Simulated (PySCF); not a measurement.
## Electronic structure of C$_{4}$H$_{9}$FSi$_{2}$ (SMILES F[C@H]1C[SiH2]C=C[SiH2]1) in real space

```xyz
16

F    -2.3847    1.3166    0.6785
C    -1.1906    0.5851    0.6685
C    -1.3621   -0.6368   -0.2152
Si    0.1761   -1.7499   -0.1631
C     1.7058   -0.6655   -0.3557
C     1.7229    0.6636   -0.2468
Si    0.2212    1.7490    0.0902
H    -1.0559    0.2738    1.7118
H    -1.5588   -0.3061   -1.2367
H    -2.2454   -1.1944    0.1050
H     0.1186   -2.7244   -1.2602
H     0.2501   -2.4523    1.1275
H     2.6384   -1.1829   -0.5600
H     2.6659    1.1865   -0.3743
H    -0.2131    2.4287   -1.1354
H     0.5039    2.7179    1.1545
```

Geometry: GFN2-xTB.

All numbers below come from PBE0/pcSseg-1, SCF density, gas phase, non-relativistic in PySCF 2.14.0.

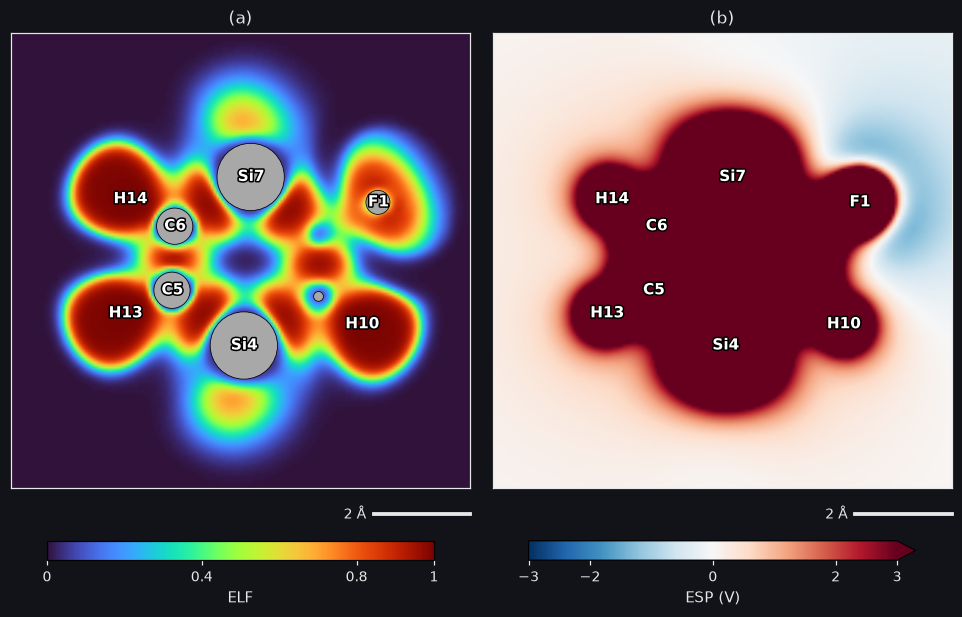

Figure 1. (a) ELF; (b) molecular electrostatic potential on the plane of atoms C5, C6 and Si7. Grey discs cover the atomic cores in the ELF map.

> Read the bonding off the picture.

- The section cuts through F, Si, C and H sites.
- C–C (1.33 Å): the ELF peaks at about 0.95 between the atoms: a short, multiple covalent bond.
- C–Si (1.88 Å): the ELF peaks at about 0.95 between the atoms, as expected for localised, covalent bonding.
- C–H (1.09 Å): the ELF climbs to about 1 towards the hydrogen, as it does in any bond to H (a covalent bond by its length).
- The ELF also peaks beside F1, away from the bonds: lone-pair regions.
- In this plane, outside the dense part of the molecule, the potential is most negative (−1.3 V) near F1.

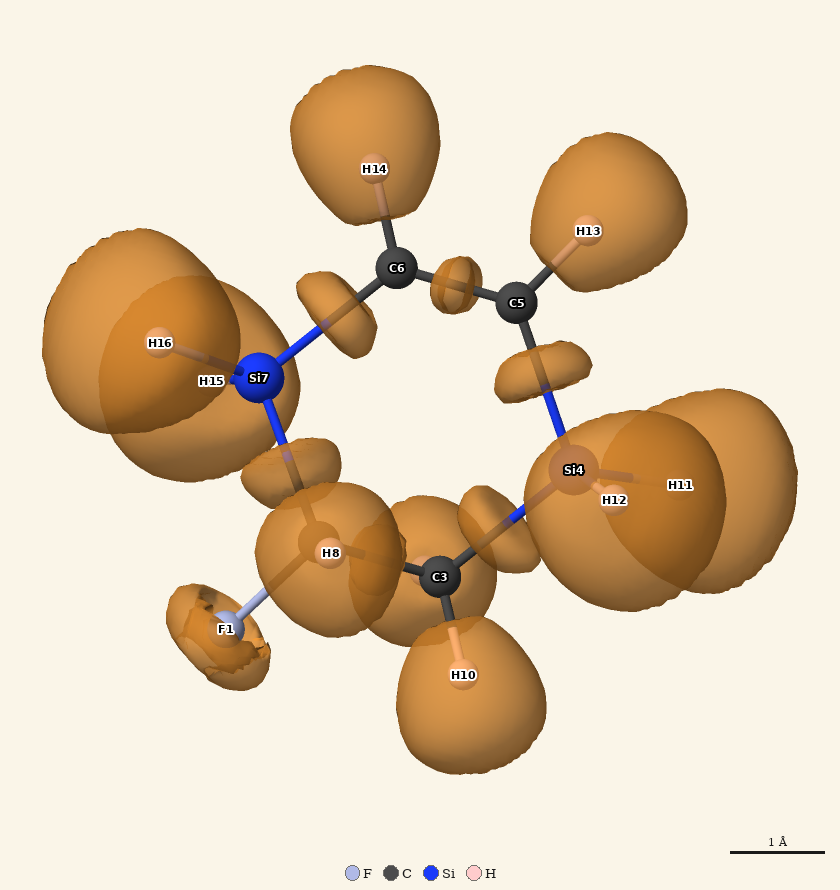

Figure 2. Isosurface of the electron localisation function at 0.85 (orange), seen across its widest extent. Core shells and regions of very low density are left out.

> Describe the localisation domains.

At this value the surface marks out two regions between bonded C–C atoms (shared pairs), four regions between bonded C–Si atoms (shared pairs), nine regions around hydrogen nuclei and one region wrapped around F (its lone pairs, merged into a ring or cap).


 C–F (1.40 Å): the ELF peaks at about 0.80 between the atoms (a polar covalent bond).

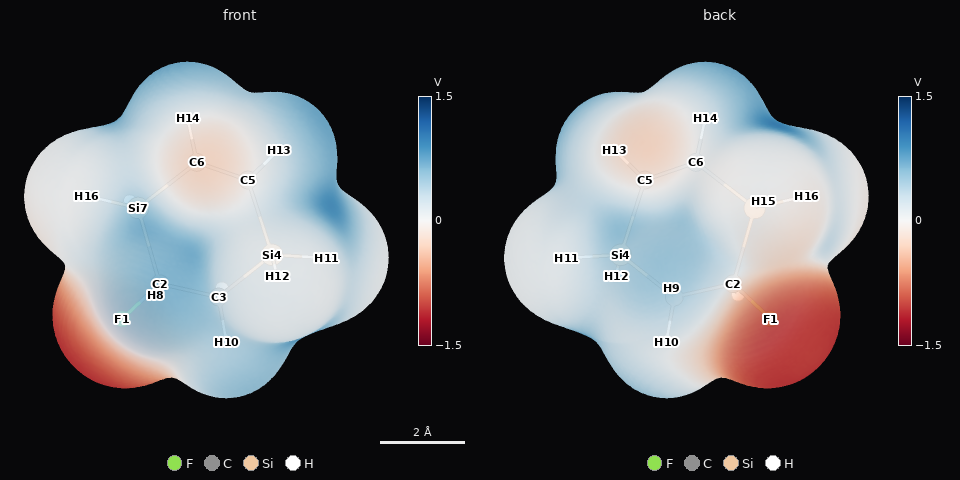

Figure 3. The electrostatic potential painted on the density surface at 0.001 e/bohr³, seen from the front and from behind; the colour scale runs from red (negative) to blue (positive).

> Describe the electrostatic potential map.

The most negative region (about −1.1 V) lies over F1, the most positive (about +0.9 V) over Si4 and Si7.

The PBE0/pcSseg-1 NMR shielding run behind this (16 atoms in its input) took 61 s of wall time on one thread of Arm Neoverse N1, with a peak memory of 0.82 GiB. The host was shared, so the time is rough.
